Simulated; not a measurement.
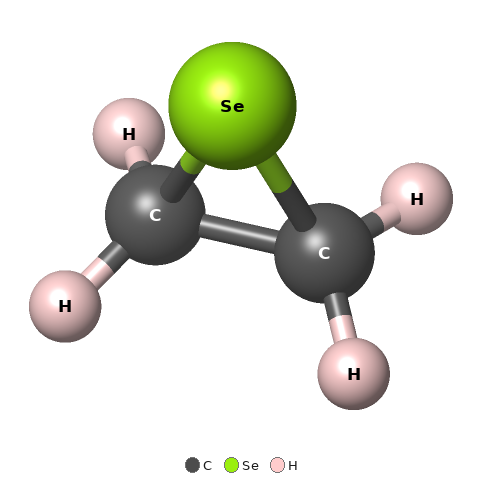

Geometry: moved along internal coordinates away from the minimum. Level of theory: RKS r2SCAN-D4/def2-TZVPP.

Computed properties:

The species is C₂H₄Se (`C1C[Se]1`).
- dispersion correction: −2.5 kJ/mol

The run behind this (7 atoms in its input) needed 4.6 s of wall time on 2 threads (processor not recorded). The program was a development build.
